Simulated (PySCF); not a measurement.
# Sm(OCH3)2: forces at shaken geometries

How stiff is Sm(OCH3)2? Its atoms are displaced at random by several amounts. The structure is generated, not taken from experiment.

The runs use PySCF 2.14.0; B3LYP, Sm lcecp-0-SVP with ECP52, O def2-SVP, C def2-SVP, H def2-SVP; scalar-relativistic core potentials, no spin–orbit coupling.

5 further runs of the same task are left out: 2 for a known fault of the program, 3 that didn't finish.

## 1. The system as given

11 atoms, charge 0, spin multiplicity 1.

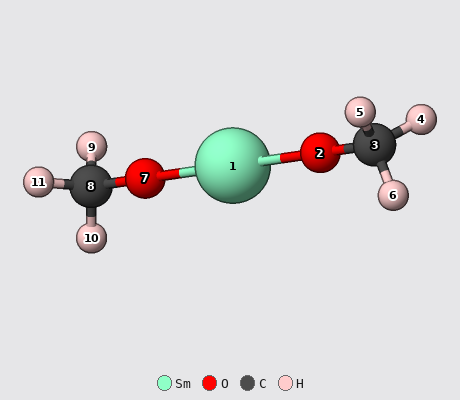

The structure; samarium green, oxygen red, carbon dark grey, hydrogen pink; atoms are numbered from 1 in the order of the file.

Geometry (Å):

| atom | x (Å) | y (Å) | z (Å) |
| --- | --- | --- | --- |
| Sm1 | 0.0000 | 0.0000 | 0.0000 |
| O2 | 0.0000 | 0.0000 | 2.2318 |
| C3 | 0.0000 | 0.0000 | 3.6119 |
| H4 | -0.9970 | 0.2416 | 4.0476 |
| H5 | 0.2892 | -0.9842 | 4.0476 |
| H6 | 0.7077 | 0.7426 | 4.0476 |
| O7 | 0.0000 | 0.0000 | -2.2318 |
| C8 | 0.0000 | 0.0000 | -3.6119 |
| H9 | -0.9970 | -0.2416 | -4.0476 |
| H10 | 0.2893 | 0.9842 | -4.0476 |
| H11 | 0.7077 | -0.7426 | -4.0476 |

Formal oxidation states: Sm +2. Each metal's 6 4f electrons lie in its core potential, so multiplicities, spins and levels count the valence alone. An earlier session relaxed this geometry at B3LYP, Sm lcecp-0-SVP with ECP52, O def2-SVP, C def2-SVP, H def2-SVP (singlet, point group D3).

Its energy there is -259.023929 Eh.

## 2. Atoms moved at random, σ = 0.15 Å

File run.py (the lines that set the calculation):

```python
mol = gto.M(atom='''
Sm     0.29918     0.12029     0.04646
O     -0.18355    -0.15324     2.04076
C      0.00105     0.28185     3.66427
H     -0.99927     0.20060     4.16183
H      0.25185    -0.97565     4.04306
H      0.59353     0.83750     3.82066
O      0.14662    -0.01845    -1.90203
C      0.04620     0.13508    -3.40074
H     -0.88472    -0.30286    -4.11368
H      0.24561     0.84143    -4.04214
H      0.48350    -0.96655    -4.31845''',
    basis={'Sm': 'lcecp-0-SVP', 'O': 'def2-SVP', 'C': 'def2-SVP', 'H': 'def2-SVP'},
    ecp={'Sm': 'lcecp-0-SVP'},
    charge=0, spin=0)
mf = dft.RKS(mol, xc='B3LYP')
mf.grids.atom_grid = (50, 194)  # f atoms: unpruned, at least (60, 302)
mf = mf.density_fit()  # fitting sets: Sm AutoAux, O def2-universal-JKFIT, C def2-universal-JKFIT, H def2-universal-JKFIT
mf.conv_tol = 1e-08; mf.max_cycle = 55
mf.kernel(dm0)  # dm0: the density of the relaxed state
```

The run is started by

```bash
$ OMP_NUM_THREADS=2 python run.py
```

Output:

```text
init E= -258.406847527942
cycle= 1 E= -258.619906691361  delta_E= -0.213  |g|= 0.59  |ddm|= 1.33
cycle= 2 E= -258.367146621513  delta_E= 0.253  |g|= 1.22  |ddm|= 1.56
cycle= 3 E= -258.69159761635  delta_E= -0.324  |g|= 0.262  |ddm|= 1.11
cycle= 4 E= -258.705091012465  delta_E= -0.0135  |g|= 0.0739  |ddm|= 0.257
cycle= 5 E= -258.706532938918  delta_E= -0.00144  |g|= 0.0151  |ddm|= 0.0814
cycle= 6 E= -258.706589688976  delta_E= -5.68e-05  |g|= 0.00643  |ddm|= 0.0183
cycle= 7 E= -258.706598490087  delta_E= -8.8e-06  |g|= 0.00171  |ddm|= 0.00607
cycle= 8 E= -258.706599052256  delta_E= -5.62e-07  |g|= 0.000802  |ddm|= 0.0025
cycle= 9 E= -258.706599213586  delta_E= -1.61e-07  |g|= 0.000152  |ddm|= 0.000886
cycle= 10 E= -258.706599220478  delta_E= -6.89e-09  |g|= 2.93e-05  |ddm|= 0.000222
Extra cycle  E= -258.706599220103  delta_E= 3.75e-10  |g|= 5.39e-05  |ddm|= 7.82e-05
converged SCF energy = -258.706599220103
```

Wall time 6.3 s (2 threads of Arm Neoverse V2, shared host).

Read off: E = -258.706599 Eh (+8.635 eV from the relaxed state), frontier levels not given, since the 4f levels lie in the core, Mulliken charge on Sm1 +0.84 e, largest force component 22.090 eV/Å. 

| atom | Fx | Fy | Fz (eV/Å) |
| --- | --- | --- | --- |
| Sm1 | 1.328 | 0.597 | 3.493 |
| O2 | -0.026 | 1.931 | 6.667 |
| C3 | -16.727 | -22.090 | -6.338 |
| H4 | 0.622 | 1.486 | -0.570 |
| H5 | 0.327 | 3.908 | -0.591 |
| H6 | 15.095 | 14.529 | 3.910 |
| O7 | -0.788 | 0.603 | -11.072 |
| C8 | -3.050 | -10.139 | 0.897 |
| H9 | 0.415 | 1.316 | 3.113 |
| H10 | 2.326 | 5.521 | -2.351 |
| H11 | 0.478 | 2.339 | 2.841 |

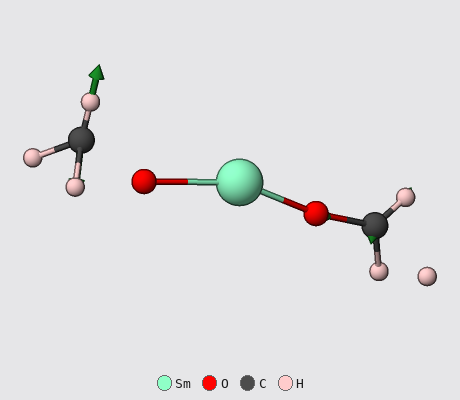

Forces as arrows, the longest for the largest force.

## 3. Atoms moved at random, σ = 0.03 Å

File run.py (the lines that set the calculation):

```python
mol = gto.M(atom='''
Sm    -0.00554     0.01890     0.01267
O      0.01210     0.01600     2.22508
C     -0.03270    -0.04138     3.58773
H     -0.98126     0.23001     4.06372
H      0.32930    -0.97209     4.08898
H      0.72217     0.76385     4.08477
O      0.04408     0.01240    -2.25034
C     -0.04665    -0.03410    -3.61356
H     -0.98011    -0.25253    -4.08306
H      0.27794     0.97785    -4.03977
H      0.66068    -0.71892    -4.07623''',
    basis={'Sm': 'lcecp-0-SVP', 'O': 'def2-SVP', 'C': 'def2-SVP', 'H': 'def2-SVP'},
    ecp={'Sm': 'lcecp-0-SVP'},
    charge=0, spin=0)
mf = dft.RKS(mol, xc='B3LYP')
mf.grids.atom_grid = (50, 194)  # f atoms: unpruned, at least (60, 302)
mf = mf.density_fit()  # fitting sets: Sm AutoAux, O def2-universal-JKFIT, C def2-universal-JKFIT, H def2-universal-JKFIT
mf.conv_tol = 1e-08; mf.max_cycle = 55
mf.kernel(dm0)  # dm0: the density of the relaxed state
```

The run is started by

```bash
$ OMP_NUM_THREADS=2 python run.py
```

Output:

```text
init E= -259.014515924861
cycle= 1 E= -259.011670484867  delta_E= 0.00285  |g|= 0.0535  |ddm|= 0.236
cycle= 2 E= -259.011638113937  delta_E= 3.24e-05  |g|= 0.0653  |ddm|= 0.112
cycle= 3 E= -259.012426005891  delta_E= -0.000788  |g|= 0.0201  |ddm|= 0.0604
cycle= 4 E= -259.012504675207  delta_E= -7.87e-05  |g|= 0.00455  |ddm|= 0.0194
cycle= 5 E= -259.012509578541  delta_E= -4.9e-06  |g|= 0.00105  |ddm|= 0.00509
cycle= 6 E= -259.012509749505  delta_E= -1.71e-07  |g|= 0.00074  |ddm|= 0.00146
cycle= 7 E= -259.012509855096  delta_E= -1.06e-07  |g|= 0.000109  |ddm|= 0.000642
cycle= 8 E= -259.012509857876  delta_E= -2.78e-09  |g|= 1.4e-05  |ddm|= 0.000123
Extra cycle  E= -259.01250985787  delta_E= 5.8e-12  |g|= 1.68e-05  |ddm|= 3.35e-05
converged SCF energy = -259.01250985787
```

Run time: 5.8 s. Hardware: 2 threads of Arm Neoverse V2, shared host.

Read off: E = -259.012510 Eh (+0.311 eV from the relaxed state), frontier levels not given, since the 4f levels lie in the core, Mulliken charge on Sm1 +0.96 e, largest force component 2.419 eV/Å. 

| atom | Fx | Fy | Fz (eV/Å) |
| --- | --- | --- | --- |
| Sm1 | 0.078 | 0.051 | -0.630 |
| O2 | -0.307 | -0.438 | 0.167 |
| C3 | 2.419 | 1.901 | 1.438 |
| H4 | -0.691 | -0.065 | -0.070 |
| H5 | -0.244 | -0.233 | -0.472 |
| H6 | -1.201 | -1.195 | -0.786 |
| O7 | -0.628 | -0.467 | 0.849 |
| C8 | 2.085 | 2.162 | -0.069 |
| H9 | -1.695 | -0.341 | -0.143 |
| H10 | -0.395 | -0.630 | -0.034 |
| H11 | 0.581 | -0.745 | -0.249 |

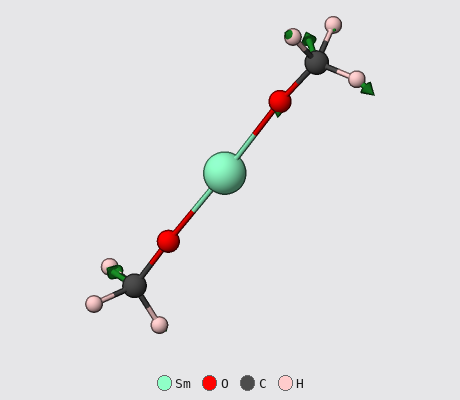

Forces as arrows, the longest for the largest force.

## 4. Atoms moved at random, σ = 0.06 Å

File run.py (the lines that set the calculation):

```python
mol = gto.M(atom='''
Sm     0.03528     0.13259    -0.06367
O      0.03930     0.02282     2.29250
C      0.04311     0.08185     3.59573
H     -1.07106     0.21771     4.09291
H      0.34351    -0.97353     3.99784
H      0.68324     0.77125     4.00699
O     -0.07349    -0.02975    -2.17027
C     -0.01062    -0.08253    -3.56602
H     -0.92475    -0.30992    -4.06332
H      0.14738     0.86930    -4.02774
H      0.78810    -0.69980    -4.09495''',
    basis={'Sm': 'lcecp-0-SVP', 'O': 'def2-SVP', 'C': 'def2-SVP', 'H': 'def2-SVP'},
    ecp={'Sm': 'lcecp-0-SVP'},
    charge=0, spin=0)
mf = dft.RKS(mol, xc='B3LYP')
mf.grids.atom_grid = (50, 194)  # f atoms: unpruned, at least (60, 302)
mf = mf.density_fit()  # fitting sets: Sm AutoAux, O def2-universal-JKFIT, C def2-universal-JKFIT, H def2-universal-JKFIT
mf.conv_tol = 1e-08; mf.max_cycle = 55
mf.kernel(dm0)  # dm0: the density of the relaxed state
```

The run is started by

```bash
$ OMP_NUM_THREADS=2 python run.py
```

Output:

```text
init E= -259.025992855322
cycle= 1 E= -258.990405596241  delta_E= 0.0356  |g|= 0.0725  |ddm|= 0.474
cycle= 2 E= -258.991252335808  delta_E= -0.000847  |g|= 0.0582  |ddm|= 0.147
cycle= 3 E= -258.991752391166  delta_E= -0.0005  |g|= 0.0343  |ddm|= 0.0716
cycle= 4 E= -258.991977674455  delta_E= -0.000225  |g|= 0.00342  |ddm|= 0.0272
cycle= 5 E= -258.991979914207  delta_E= -2.24e-06  |g|= 0.00156  |ddm|= 0.00445
cycle= 6 E= -258.991980500449  delta_E= -5.86e-07  |g|= 0.00058  |ddm|= 0.00195
cycle= 7 E= -258.991980559364  delta_E= -5.89e-08  |g|= 0.000257  |ddm|= 0.000716
cycle= 8 E= -258.991980572817  delta_E= -1.35e-08  |g|= 1.73e-05  |ddm|= 0.000212
cycle= 9 E= -258.99198057296  delta_E= -1.43e-10  |g|= 3.57e-06  |ddm|= 4.64e-05
Extra cycle  E= -258.991980572962  delta_E= -2.27e-12  |g|= 5.1e-06  |ddm|= 1.4e-05
converged SCF energy = -258.991980572962
```

Run time: 5.8 s. Hardware: 2 threads of Arm Neoverse V2, shared host.

Read off: E = -258.991981 Eh (+0.869 eV from the relaxed state), frontier levels not given, since the 4f levels lie in the core, Mulliken charge on Sm1 +0.96 e, largest force component 4.244 eV/Å. 

| atom | Fx | Fy | Fz (eV/Å) |
| --- | --- | --- | --- |
| Sm1 | 0.029 | 0.034 | 2.594 |
| O2 | -0.100 | 0.663 | -4.244 |
| C3 | -3.653 | -4.244 | 2.043 |
| H4 | 1.963 | 0.095 | -0.672 |
| H5 | -0.146 | 1.184 | 0.331 |
| H6 | 1.944 | 2.376 | 1.566 |
| O7 | 0.315 | -0.459 | -2.423 |
| C8 | 1.052 | -0.207 | 0.150 |
| H9 | -1.593 | -1.082 | -0.259 |
| H10 | 0.613 | 1.722 | -0.148 |
| H11 | -0.423 | -0.081 | 1.061 |

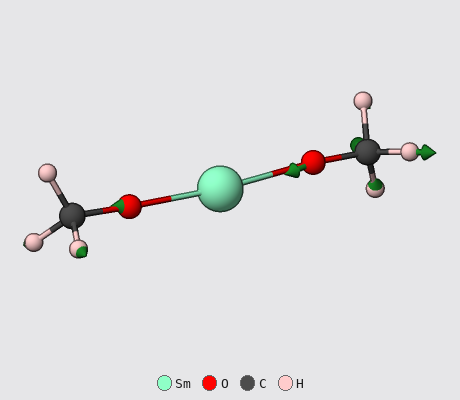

Forces as arrows, the longest for the largest force.

## 5. The displacements side by side

| σ (Å) | energy rise (eV) | harmonic estimate −½ F·u (eV) | largest force component (eV/Å) |
| --- | --- | --- | --- |
| 0.15 | 8.635 | 8.243 | 22.09 |
| 0.03 | 0.311 | 0.298 | 2.42 |
| 0.06 | 0.869 | 0.868 | 4.24 |

Every displacement raises the energy. For a harmonic well the rise equals −½ F·u; the two differ by at most 5 % here (a move with σ = 0.15 Å), from anharmonicity, the grid and the small forces left at the relaxed point. The bases are small and lack diffuse functions. Spin–orbit coupling is left out.
